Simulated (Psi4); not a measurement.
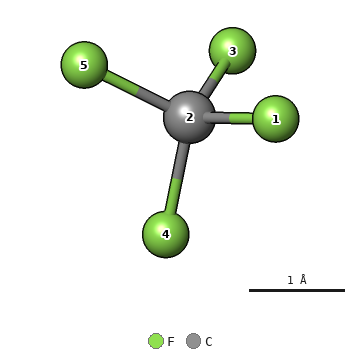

**Figure 1.** The structure (ball-and-stick view, seen at a tilt; atoms are numbered from 1 in the order of the input). Bond lengths as drawn: C–F 1.32 Å.

Single-point calculation, with input and output: CF₄

System: CF₄, multiplicity 3.
Method: wB97X-V/aug-cc-pVDZ, UKS (Psi4 1.11).

The run did not end well. The geometry is that of the parent species in another charge or spin state. The geometry comes from this level: PBE0-D4/def2-TZVP.

**Input file (input.dat)**
```
memory 1.6 GB

molecule {
  0 3
  F     -0.850100     0.025300     0.989500
  C      0.010000    -0.014700    -0.008300
  F      1.157500    -0.501300     0.420100
  F     -0.464000    -0.786000    -0.966200
  F      0.196600     1.203000    -0.476700
  units angstrom
  symmetry c1
}

set globals {
  basis aug-cc-pVDZ
  reference uks
  puream true
  e_convergence 1e-09
  d_convergence 1e-08
  scf_type pk
  dft_radial_points 99
  dft_spherical_points 590
  maxiter 200
}

E = energy('wb97x-v')
```

Run on 1 thread of AMD EPYC (Zen 3), 16 GiB of memory available, shared host.

Launched with:
```bash
psi4 input.dat output.dat -n 1
```

**The program's output**
```
Psi4 1.11 release

   => Loading Basis Set <=

    Name: AUG-CC-PVDZ
    Role: ORBITAL
    Keyword: BASIS

         ---------------------------------------------------------
                                   SCF
                              UKS Reference
                        1 Threads,   1525 MiB Core
         ---------------------------------------------------------

  ==> Geometry <==

    Molecular point group: c1
    Full point group: C1

    Geometry (in Angstrom), charge = 0, multiplicity = 3:

       Center              X                  Y                   Z               Mass
    ------------   -----------------  -----------------  -----------------  -----------------
         F           -0.860100000000     0.040043181323     0.997821590662    18.998403162730
         C            0.000000000000     0.000043181323     0.000021590662    12.000000000000
         F            1.147500000000    -0.486556818677     0.428421590662    18.998403162730
         F           -0.474000000000    -0.771256818677    -0.957878409338    18.998403162730
         F            0.186600000000     1.217743181323    -0.468378409338    18.998403162730

  Running in c1 symmetry.

  Rotational constants: A =      0.19156  B =      0.19156  C =      0.19155 [cm^-1]
  Rotational constants: A =   5742.87692  B =   5742.72500  C =   5742.60713 [MHz]
  Nuclear repulsion =  206.220055212762844

  Charge       = 0
  Multiplicity = 3
  Electrons    = 42
  Nalpha       = 22
  Nbeta        = 20

  ==> Algorithm <==

  SCF Algorithm Type is PK.
  DIIS enabled.
  MOM disabled.
  Fractional occupation disabled.
  Guess Type is SAD.
  Energy threshold   = 1.00e-09
  Density threshold  = 1.00e-08
  Integral threshold = 1.00e-12

  ==> Primary Basis <==

  Basis Set: AUG-CC-PVDZ
    Blend: AUG-CC-PVDZ
    Number of shells: 45
    Number of basis functions: 115
    Number of Cartesian functions: 125
    Spherical Harmonics?: true
    Max angular momentum: 2

  ==> DFT Potential <==

   => LibXC <=

    Version 7.1.2

   => Composite Functional: WB97X-V <=

    wB97X-V Hyb-GGA Exchange-Correlation Functional

    Deriv               =              1
    GGA                 =           TRUE
    Meta                =          FALSE

    Exchange Hybrid     =           TRUE
    MP2 Hybrid          =          FALSE

   => Exchange-Correlation Functionals <=

    1.0000   wB97X-V range-separated functional

   => Exact (HF) Exchange <=

    0.8330            HF,LR [omega = 0.3000]
    0.1670               HF

   => LibXC Density Thresholds  <==

    XC_HYB_GGA_XC_WB97X_V:  1.00E-14

   => VV10 Non-Local Parameters <=

    VV10 B              =     6.0000E+00
    VV10 C              =     1.0000E-02

   => Molecular Quadrature <=

    Radial Scheme          =       TREUTLER
    Pruning Scheme         =           NONE
    Nuclear Scheme         =       TREUTLER

    Blocking Scheme        =         OCTREE
    BS radius alpha        =              1
    Pruning alpha          =              1
    Radial Points          =             99
    Spherical Points       =            590
    Total Points           =         284477
    Total Blocks           =           2120
    Max Points             =            256
    Max Functions          =            115
    Weights Tolerance      =       1.00E-15

  ==> Integral Setup <==

  Using in-core PK algorithm.
   Calculation information:
      Number of atoms:                   5
      Number of AO shells:              45
      Number of primitives:            125
      Number of atomic orbitals:       125
      Number of basis functions:       115

      Integral cutoff                 1.00e-12
      Number of threads:                 1

  Performing in-core PK
  Using 66743355 doubles for integral storage.
  We computed 534845 shell quartets total.
  Whereas there are 536130 unique shell quartets.

  Computing range-separated integrals for PK
  We computed 534845 wK shell quartets total.
  Whereas there are 536130 wK unique shell quartets.

  ==> DiskJK: Disk-Based J/K Matrices <==

    J tasked:                  Yes
    K tasked:                  Yes
    wK tasked:                 Yes
    Omega:               3.000E-01
    Memory [MiB]:             1029
    Schwarz Cutoff:          1E-12

  Cached 12.5% of DFT collocation blocks in 0.110 [GiB].

  Minimum eigenvalue in the overlap matrix is 1.5913502516E-03.
  Reciprocal condition number of the overlap matrix is 2.1778919429E-04.
    Using symmetric orthogonalization.

  ==> Pre-Iterations <==

  SCF Guess: Superposition of Atomic Densities via on-the-fly atomic UHF (no occupation information).

   -------------------------
    Irrep   Nso     Nmo
   -------------------------
     A        115     115
   -------------------------
    Total     115     115
   -------------------------

  ==> Iterations <==

                        Total Energy        Delta E     RMS |[F,P]|

   @UKS iter SAD:  -437.12856774674503   -4.37129e+02   0.00000e+00
   @UKS iter   1:  -436.84167326424131    2.86894e-01   4.42918e-03 DIIS/ADIIS
   @UKS iter   2:  -436.84356289106154   -1.88963e-03   4.98035e-03 DIIS/ADIIS
   @UKS iter   3:  -436.94586442378630   -1.02302e-01   4.91775e-04 DIIS/ADIIS
   @UKS iter   4:  -436.94707067315005   -1.20625e-03   2.66334e-04 DIIS/ADIIS
   @UKS iter   5:  -436.94760502769776   -5.34355e-04   1.17876e-04 DIIS/ADIIS
   @UKS iter   6:  -436.94774935442820   -1.44327e-04   4.68063e-05 DIIS
   @UKS iter   7:  -436.94786370456762   -1.14350e-04   3.81675e-05 DIIS
   @UKS iter   8:  -436.94796706191829   -1.03357e-04   2.13858e-05 DIIS
   @UKS iter   9:  -436.94804352598766   -7.64641e-05   1.57493e-05 DIIS
[... 23 lines of further cycles ...]
   @UKS iter  33:  -436.94803720863877   -3.91662e-06   3.35105e-05 DIIS
   @UKS iter  34:  -436.94803953606902   -2.32743e-06   3.15095e-05 DIIS
   @UKS iter  35:  -436.94805093531755   -1.13992e-05   2.18901e-05 DIIS
   @UKS iter  36:  -436.94806175820003   -1.08229e-05   1.49070e-05 DIIS
   @UKS iter  37:  -436.94807335237874   -1.15942e-05   9.82474e-06 DIIS
   @UKS iter  38:  -436.94806829162417    5.06075e-06   1.05764e-05 DIIS
   @UKS iter  39:  -436.94806865196750   -3.60343e-07   1.03302e-05 DIIS
   @UKS iter  40:  -436.94806808201156    5.69956e-07   1.02738e-05 DIIS
   @UKS iter  41:  -436.94806930593882   -1.22393e-06   9.70653e-06 DIIS
   @UKS iter  42:  -436.94806607496048    3.23098e-06   1.00824e-05 DIIS
```

**Outcome**

```csv
quantity,value
outcome,stopped at the time limit
wall time,5.7 min
peak memory,0.85 GiB
```

The run was cut off by its time limit, so the output is incomplete.
